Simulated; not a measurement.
**AlNH₃ (quartet): inputs that go wrong at distance Al1–H4 along a hydrogen transfer = 1.817 Å**

2 inputs are run for AlNH₃ (quartet) as typed; the log has to tell whether the result can be used and what must change.

Computed with an electronic-structure code, Gaussian basis. Level: the settings change from run to run.

20 further runs of the same task are left out: 9 for a known fault of the program, 11 that didn't finish.

## Step 1: The system

The geometry derives from fragments relaxed apart (PBE0/def2-TZVP) and kept rigid, so it is no stationary point. A hydrogen atom is moved between rigid fragments.

5 atoms, charge 0, spin multiplicity 4.

Atoms are counted from 1 here; the program's logs count them from 0.

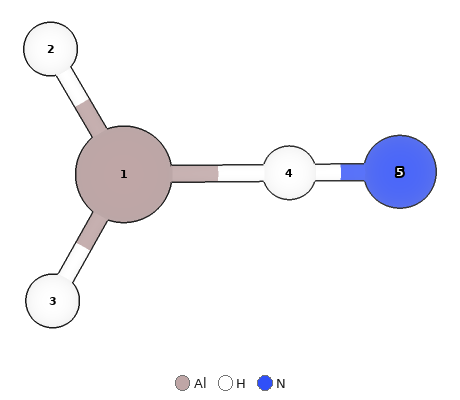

The geometry (aluminium light grey, hydrogen white, nitrogen blue); atoms are numbered from 1 in the order of the file.

Coordinates:

```xyz
5

Al   -0.96990    0.00000    0.00000
H    -1.76282    1.37338    0.00000
H    -1.76282   -1.37338    0.00000
H     0.84710    0.00000    0.00000
N     2.06110    0.00000    0.00000
```

## Step 2: Input 1

in.yaml

```yaml
crystal:
  periodic: [false, false, false]
  atoms:
    - {symbol: Al, position_ang: [-0.969900, 0.000000, 0.000000]}
    - {symbol: H, position_ang: [-1.762824, 1.373384, 0.000000]}
    - {symbol: H, position_ang: [-1.762824, -1.373384, 0.000000]}
    - {symbol: H, position_ang: [0.847100, 0.000000, 0.000000]}
    - {symbol: N, position_ang: [2.061100, 0.000000, 0.000000]}
basis:
  gaussian: {orbitals: cc-pVDZ, fitting: {mean_field: def2-universal-jkfit}}
magnetization: {spin_polarized: false, initial_magnetization: 3}
hamiltonian: {xc: pbe0}
correlation: {method: sc_nevpt2, electrons: valence, active_space: {window: {electrons: 5, orbitals: 5}}}
scf: {lower_state_search: full}
```

On the command line:

```console
$ dft run in.yaml --threads 1 --pin off --events-out ev --progress --plain --max-ram 2393MiB
```

The log of the run:

```text
Error: invalid value for `correlation.active_space`: it starts from restricted Hartree–Fock orbitals; set hamiltonian.xc: hf without magnetization.spin_polarized
```

Wall time 0.03 s (1 thread of Arm Neoverse V1, shared host).

What is wrong: The run was refused. An active space is asked on a functional's orbitals. To mend it, start from Hartree-Fock.

## Step 3: Input 2

in.yaml

```yaml
crystal:
  periodic: [false, false, false]
  atoms:
    - {symbol: Al, position_ang: [-0.969900, 0.000000, 0.000000]}
    - {symbol: H, position_ang: [-1.762824, 1.373384, 0.000000]}
    - {symbol: H, position_ang: [-1.762824, -1.373384, 0.000000]}
    - {symbol: H, position_ang: [0.847100, 0.000000, 0.000000]}
    - {symbol: N, position_ang: [2.061100, 0.000000, 0.000000]}
basis:
  gaussian: {orbitals: 6-31G}
magnetization: {spin_polarized: false, initial_magnetization: 3}
correlation: {active_space: {window: {electrons: 5, orbitals: 5}, places: [1, 2]}}
scf: {lower_state_search: full}
```

The command is unchanged.

The log of the run:

```text
Error: invalid value for `correlation.active_space`: name one of window, places and ras
```

It took 0.03 s on 1 thread of Arm Neoverse V1, shared host.

Diagnosis: The run was refused. The active space is defined twice. Cure: keep one definition.

## Step 4: How the runs ended

```csv
input,level,ended,cause,time
1,"NEVPT2(5,5)/cc-pVDZ",refused,an active space is asked on a functional's orbitals,0.03 s
2,"CASSCF(5,5)/6-31G",refused,the active space is defined twice,0.03 s
```

2 refused.
